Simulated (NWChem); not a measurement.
# Run report: GaHClO, single-point calculation

GaHClO, multiplicity 2, computed with r2SCAN/def2-SVP, UKS (NWChem 7.3.0).

The geometry comes from this level: PBE0-D4/def2-TZVP.

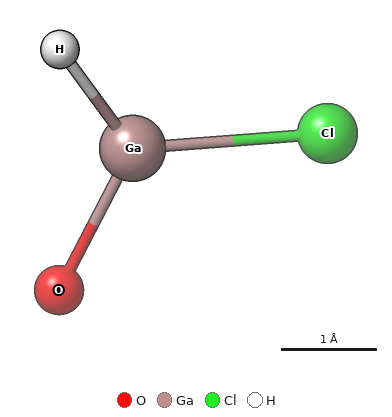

Figure 1. The structure as given in the input (ball-and-stick view, seen at a tilt). Sticks mark near contacts.

**Input file**
```
start mymol
title "ClGaHO r2SCAN"
memory stack 880 mb heap 220 mb global 1100 mb
charge 0

geometry noautosym nocenter noautoz
  O       -1.739800      -0.117700      -0.212200
  Ga       0.030900       0.144300      -0.061200
  Cl       1.050700      -1.557300       0.708800
  H        0.713700       1.470500      -0.455700
end

basis spherical bse
  * library def2-SVP
end

dft
  xc r2scan
  mult 2
  grid fine
  convergence energy 1e-08
  maxiter 100
  mulliken
  noprint "final vectors analysis"
end

task dft energy
```

Machine: 1 thread of AMD EPYC (Zen 5), 16 GiB of memory available, shared host.

Run as:
```bash
nwchem mymol.nw > mymol.out
```

**Log**
```
Northwest Computational Chemistry Package (NWChem) 7.3.0
             --------------------------------------------------------

           Job information
           ---------------

    nwchem branch   = 7.3.0
    use scalapack   = T
    input           = mymol.nw
    prefix          = mymol.
    data base       = ./mymol.db
    status          = startup
    nproc           =        1

           Memory information
           ------------------

    heap     =     28835840 doubles =      220.0 Mbytes
    stack    =    115343357 doubles =      880.0 Mbytes
    global   =    144179200 doubles =     1100.0 Mbytes (distinct from heap & stack)
    total    =    288358397 doubles =     2200.0 Mbytes
    verify   = yes
    hardfail = no

           Directory information
           ---------------------

  0 permanent = .
  0 scratch   = .

                                NWChem Input Module
                                -------------------

                                   ClGaHO r2SCAN
                                   -------------

 Scaling coordinates for geometry "geometry" by  1.889725989
 (inverse scale =  0.529177249)

                             Geometry "geometry" -> ""
                             -------------------------

 Output coordinates in angstroms (scale by  1.889725989 to convert to a.u.)

  No.       Tag          Charge          X              Y              Z
 ---- ---------------- ---------- -------------- -------------- --------------
    1 O                    8.0000    -1.73980000    -0.11770000    -0.21220000
    2 Ga                  31.0000     0.03090000     0.14430000    -0.06120000
    3 Cl                  17.0000     1.05070000    -1.55730000     0.70880000
    4 H                    1.0000     0.71370000     1.47050000    -0.45570000

      Atomic Mass
      -----------

      O                 15.994910
      Ga                68.925700
      Cl                34.968850
      H                  1.007825

 Effective nuclear repulsion energy (a.u.)     240.9364723620

            Nuclear Dipole moment (a.u.)
            ----------------------------
        X                 Y               Z
 ---------------- ---------------- ----------------
    10.6110003985   -40.5760074542    15.1161071553

            XYZ format geometry
            -------------------
     4
 geometry
 O                    -1.73980000    -0.11770000    -0.21220000
 Ga                    0.03090000     0.14430000    -0.06120000
 Cl                    1.05070000    -1.55730000     0.70880000
 H                     0.71370000     1.47050000    -0.45570000

 ==============================================================================
                                internuclear distances
 ------------------------------------------------------------------------------
       center one      |      center two      | atomic units |  angstroms
 ------------------------------------------------------------------------------
    2 Ga               |   1 O                |     3.39458  |     1.79634
    3 Cl               |   2 Ga               |     4.02131  |     2.12799
    4 H                |   2 Ga               |     2.91573  |     1.54294
 ------------------------------------------------------------------------------
                         number of included internuclear distances:          3
 ==============================================================================

 ==============================================================================
                                 internuclear angles
 ------------------------------------------------------------------------------
        center 1       |       center 2       |       center 3       |  degrees
 ------------------------------------------------------------------------------
    1 O                |   2 Ga               |   3 Cl               |   112.72
    1 O                |   2 Ga               |   4 H                |   122.69
    3 Cl               |   2 Ga               |   4 H                |   124.59
 ------------------------------------------------------------------------------
                            number of included internuclear angles:          3
 ==============================================================================

 Summary of "ao basis" -> "" (spherical)
 ------------------------------------------------------------------------------
       Tag                 Description            Shells   Functions and Types
 ---------------- ------------------------------  ------  ---------------------
 *                          def2-SVP                  on all atoms

                                 NWChem DFT Module
                                 -----------------

                                   ClGaHO r2SCAN

                      Basis "ao basis" -> "ao basis" (spherical)
                      -----
  [basis functions not shown]

 Summary of "ao basis" -> "ao basis" (spherical)
 ------------------------------------------------------------------------------
       Tag                 Description            Shells   Functions and Types
 ---------------- ------------------------------  ------  ---------------------
 O                          def2-SVP                 6       14   3s2p1d
 Ga                         def2-SVP                12       32   5s4p3d
 Cl                         def2-SVP                 8       18   4s3p1d
 H                          def2-SVP                 3        5   2s1p

 Summary of "ao basis" -> "ao basis" (spherical)
 ------------------------------------------------------------------------------
       Tag                 Description            Shells   Functions and Types
 ---------------- ------------------------------  ------  ---------------------
 O                          def2-SVP                 6       14   3s2p1d
 Ga                         def2-SVP                12       32   5s4p3d
 Cl                         def2-SVP                 8       18   4s3p1d
 H                          def2-SVP                 3        5   2s1p

  Caching 1-el integrals
  itol2e modified to match energy
  convergence criterion.
  tol_rho modified to match energy
  convergence criterion.

            General Information
            -------------------
          SCF calculation type: DFT
          Wavefunction type:  spin polarized.
          No. of atoms     :     4
          No. of electrons :    57
           Alpha electrons :    29
            Beta electrons :    28
          Charge           :     0
          Spin multiplicity:     2
          Use of symmetry is: off; symmetry adaption is: off
          Maximum number of iterations: 100
          AO basis - number of functions:    69
                     number of shells:    29
          Convergence on energy requested:  1.00D-08
          Convergence on density requested:  1.00D-05
          Convergence on gradient requested:  5.00D-04

              XC Information
              --------------
                      r^2SCAN Method XC Functional
               r^2SCAN metaGGA Exchange Functional  1.000
                     r^2SCAN Correlation Potential  1.000

             Grid Information
             ----------------
          Grid used for XC integration:  fine
          Radial quadrature: Mura-Knowles
          Angular quadrature: Lebedev.
          Tag              B.-S. Rad. Rad. Pts. Rad. Cut. Ang. Pts.
          ---              ---------- --------- --------- ---------
          O                   0.60       70           9.0       590
          Ga                  1.30      140           8.0       974
          Cl                  1.00      123          10.0       770
          H                   0.35       60           9.0       590
          Grid pruning is: on
          Number of quadrature shells:   393
          Spatial weights used:  Erf1

          Convergence Information
          -----------------------
          Convergence aids based upon iterative change in
          total energy or number of iterations.
          Levelshifting, if invoked, occurs when the
          HOMO/LUMO gap drops below (HL_TOL):  1.00D-02
          DIIS, if invoked, will attempt to extrapolate
          using up to (NFOCK): 10 stored Fock matrices.

                    Damping( 0%)  Levelshifting(0.5)       DIIS
                  --------------- ------------------- ---------------
          dE  on:    start            ASAP                start
          dE off:    2 iters        100 iters           100 iters

      Screening Tolerance Information
      -------------------------------
          Density screening/tol_rho:  1.00D-11
          AO Gaussian exp screening on grid/accAOfunc:  18
          CD Gaussian exp screening on grid/accCDfunc:  20
          XC Gaussian exp screening on grid/accXCfunc:  20
          Schwarz screening/accCoul:  1.00D-09

      Superposition of Atomic Density Guess
      -------------------------------------

 Sum of atomic energies:       -2457.48981314

      Non-variational initial energy
      ------------------------------

 Total energy =   -2457.582406
 1-e energy   =   -3903.884173
 2-e energy   =    1205.365294
 HOMO         =      -0.392241
 LUMO         =       0.027853

   Time after variat. SCF:      0.2

     ---------------------------------------------
      Total Density - Mulliken Population Analysis
     ---------------------------------------------

    Atom       Charge   Shell Charges
 -----------   ------   -------------------------------------------------------
    1 O    8     9.14   1.99  1.16  0.77  3.05  2.17  0.00
    2 Ga  31    29.76   2.00  2.00  2.00  0.84  0.14  6.00  5.98  0.48  0.25  8.09  1.84  0.16
    3 Cl  17    17.32   2.00  1.99  1.23  0.71  5.94  2.11  3.32  0.01
    4 H    1     0.78   0.47  0.30  0.01

     --------------------------------------------
      Spin Density - Mulliken Population Analysis
     --------------------------------------------

    Atom       Charge   Shell Charges
 -----------   ------   -------------------------------------------------------
    1 O    8     0.37   0.00  0.00 -0.00  0.23  0.14 -0.00
    2 Ga  31     0.13   0.00  0.00  0.00  0.02  0.02  0.00  0.00  0.06 -0.00  0.02 -0.00  0.01
    3 Cl  17     0.18   0.00  0.00  0.00 -0.00  0.00  0.07  0.11  0.00
    4 H    1     0.32   0.17  0.15  0.00
   Time prior to 1st pass:      0.2

 Grid_pts file          = ./mymol.gridpts.0
 Record size in doubles =  12289        No. of grid_pts per rec  =   3070
 Max. records in memory =    139        Max. recs in file   = *********

           Memory utilization after 1st SCF pass:
           Heap Space remaining (MW):        0.00                  56
          Stack Space remaining (MW):      115.34           115342628

   convergence    iter        energy       DeltaE   RMS-Dens  Diis-err    time
 ---------------- ----- ----------------- --------- --------- ---------  ------
 d= 0,ls=0.0,diis     1  -2460.0883174645 -2.70D+03  4.24D-02  2.68D-01     1.0
                                                     3.61D-02  3.56D-01
 d= 0,ls=0.0,diis     2  -2454.9639602390  5.12D+00  4.01D-02  5.91D+00     1.6
                                                     3.14D-02  4.89D+00
 d= 0,ls=0.0,diis     3  -2460.3042394887 -5.34D+00  3.48D-03  8.56D-02     2.3
                                                     3.27D-03  5.51D-02
 d= 0,ls=0.0,diis     4  -2460.3345890340 -3.03D-02  1.83D-03  2.56D-02     3.0
                                                     1.82D-03  1.87D-02
 d= 0,ls=0.0,diis     5  -2460.3453352016 -1.07D-02  9.98D-04  5.28D-03     3.8
                                                     8.84D-04  3.46D-03
  Resetting Diis
 d= 0,ls=0.0,diis     6  -2460.3480976660 -2.76D-03  3.04D-04  9.04D-04     4.5
                                                     2.56D-04  8.05D-04
 d= 0,ls=0.0,diis     7  -2460.3483406370 -2.43D-04  2.12D-04  6.22D-05     5.2
                                                     2.51D-04  6.94D-05
 d= 0,ls=0.0,diis     8  -2460.3482722201  6.84D-05  1.46D-04  2.56D-04     6.0
                                                     1.58D-04  2.10D-04
 d= 0,ls=0.0,diis     9  -2460.3483846541 -1.12D-04  2.41D-05  4.62D-06     6.7
                                                     3.85D-05  6.15D-06
 d= 0,ls=0.0,diis    10  -2460.3483875426 -2.89D-06  2.33D-05  2.15D-06     7.5
                                                     4.42D-05  1.54D-06
 d= 0,ls=0.0,diis    11  -2460.3483897295 -2.19D-06  1.53D-05  3.09D-07     8.2
                                                     3.12D-05  3.26D-07
 d= 0,ls=0.0,diis    12  -2460.3483903460 -6.17D-07  2.60D-06  3.60D-08     9.0
                                                     6.49D-06  2.15D-08
 d= 0,ls=0.0,diis    13  -2460.3483903878 -4.18D-08  1.61D-06  3.55D-09     9.7
                                                     4.44D-06  4.42D-09
 d= 0,ls=0.0,diis    14  -2460.3483903974 -9.58D-09  3.25D-07  5.02D-10    10.4
                                                     5.92D-07  5.65D-10

         Total DFT energy =    -2460.348390397382
      One electron energy =    -3902.899625321679
           Coulomb energy =     1313.801984892373
    Exchange-Corr. energy =     -112.187222330059
 Nuclear repulsion energy =      240.936472361983

 Numeric. integr. density =       56.999999450647

     Total iterative time =     10.2s

     ---------------------------------------------
      Total Density - Mulliken Population Analysis
     ---------------------------------------------

    Atom       Charge   Shell Charges
 -----------   ------   -------------------------------------------------------
    1 O    8     8.29   1.99  1.14  0.78  2.66  1.72  0.00
    2 Ga  31    30.40   2.00  2.00  2.00  1.04  0.02  6.00  5.98  0.90  0.30  8.04  1.82  0.30
    3 Cl  17    17.24   2.00  1.99  1.24  0.71  5.93  2.13  3.22  0.01
    4 H    1     1.07   0.69  0.38  0.01

     --------------------------------------------
      Spin Density - Mulliken Population Analysis
     --------------------------------------------

    Atom       Charge   Shell Charges
 -----------   ------   -------------------------------------------------------
    1 O    8     1.01  -0.00  0.03 -0.01  0.65  0.34  0.00
    2 Ga  31    -0.06  -0.00 -0.00 -0.00 -0.02  0.00 -0.00 -0.00 -0.04 -0.02  0.01 -0.00  0.01
    3 Cl  17     0.03   0.00  0.00  0.00 -0.00  0.00  0.01  0.01 -0.00
    4 H    1     0.02   0.01  0.01 -0.00

     -------------------------------------------
      Total Density - Lowdin Population Analysis
     -------------------------------------------

    Atom       Charge   Shell Charges
 -----------   ------   -------------------------------------------------------
    1 O    8     8.11   1.98  1.01  0.73  2.54  1.84  0.01
    2 Ga  31    30.89   2.00  2.00  1.94  0.72  0.29  5.99  5.84  1.04  0.61  7.78  2.03  0.66
    3 Cl  17    16.94   2.00  1.96  1.02  0.77  5.82  2.24  3.12  0.02
    4 H    1     1.06   0.59  0.45  0.03

     ------------------------------------------
      Spin Density - Lowdin Population Analysis
     ------------------------------------------

    Atom       Charge   Shell Charges
 -----------   ------   -------------------------------------------------------
    1 O    8     0.98   0.00  0.02 -0.01  0.63  0.33  0.00
    2 Ga  31    -0.01  -0.00 -0.00 -0.00 -0.01 -0.00 -0.00 -0.00 -0.03 -0.02  0.01 -0.00  0.03
    3 Cl  17     0.02   0.00  0.00  0.00 -0.00  0.00  0.01  0.01 -0.00
    4 H    1     0.01   0.01  0.00 -0.00

   alpha - beta orbital overlaps
   -----------------------------

   alpha      1      2      3      4      5      6      7      8      9     10
    beta      1      2      3      4      5      6      7      8      9     10
 overlap   1.000  1.000  1.000  1.000  1.000  1.000  1.000  1.000  1.000  1.000

   alpha     11     12     13     14     15     16     17     18     19     20
    beta     11     12     13     14     15     16     17     18     19     20
 overlap   1.000  1.000  1.000  1.000  1.000  0.958  0.999  1.000  0.998  1.000

   alpha     21     22     23     24     25     26     27     28     29     30
    beta     21     22     23     29     25     24     26     28     27     30
 overlap   0.933  0.959  0.996  0.770  0.956  0.760  0.923  0.923  0.979  0.999

   alpha     31     32     33     34     35     36     37     38     39     40
    beta     31     32     33     34     35     36     37     38     39     40
 overlap   0.998  0.995  0.998  0.989  0.999  1.000  1.000  1.000  1.000  0.985

   alpha     41     42     43     44     45     46     47     48     49     50
    beta     41     42     43     44     45     46     47     48     49     51
 overlap   0.985  0.999  0.999  0.998  1.000  1.000  1.000  0.980  0.983  0.925

   alpha     51     52     53     54     55     56     57     58     59     60
    beta     50     52     53     54     55     56     57     58     59     60
 overlap   0.996  0.973  0.996  0.952  0.974  0.982  1.000  1.000  1.000  0.999

   alpha     61     62     63     64     65     66     67     68     69
    beta     61     62     63     64     65     67     68     66     69
 overlap   1.000  1.000  1.000  1.000  1.000  0.992  1.000  1.000  0.993

     --------------------------
     Expectation value of S2:
     --------------------------
      <S2> =      0.7557 (Exact =     0.7500)

 center of mass
 --------------
 x =   0.18386423 y =  -0.70200608 z =   0.26125825

 moments of inertia (a.u.)
 ------------------
         315.693110010066         172.153216463129        -106.643726205592
         172.153216463129         367.460599251841         118.825576095591
        -106.643726205592         118.825576095591         565.700291316267

     Multipole analysis of the density
     ---------------------------------

     L   x y z        total         alpha         beta         nuclear
     -   - - -        -----         -----         ----         -------
     0   0 0 0     -0.000000    -29.000000    -28.000000     57.000000

     1   1 0 0      0.412049     -3.533114     -6.665837     10.611000
     1   0 1 0      0.613025     20.724382     20.464650    -40.576007
     1   0 0 1     -0.168079     -7.459279     -7.824907     15.116107

     2   2 0 0    -28.913683    -97.723971    -86.608492    155.418781
     2   1 1 0      0.297653     44.490853     45.049199    -89.242398
     2   1 0 1     -0.838266    -28.311241    -26.914844     54.387819
     2   0 2 0    -25.938270    -92.470411    -91.118955    157.651097
     2   0 1 1      0.827590     35.421969     35.073184    -69.667563
     2   0 0 2    -24.188194    -28.820593    -28.309806     32.942205

 Task  times  cpu:       10.4s     wall:       10.4s
 Total times  cpu:       10.4s     wall:       10.4s
```

**Key numbers**

- outcome: converged
- total energy: −2460.348390 hartree
- basis functions: 69
- ⟨S²⟩: 0.756
- dipole moment: 1.93 D
- wall time: 11 s
- peak memory: 0.11 GiB
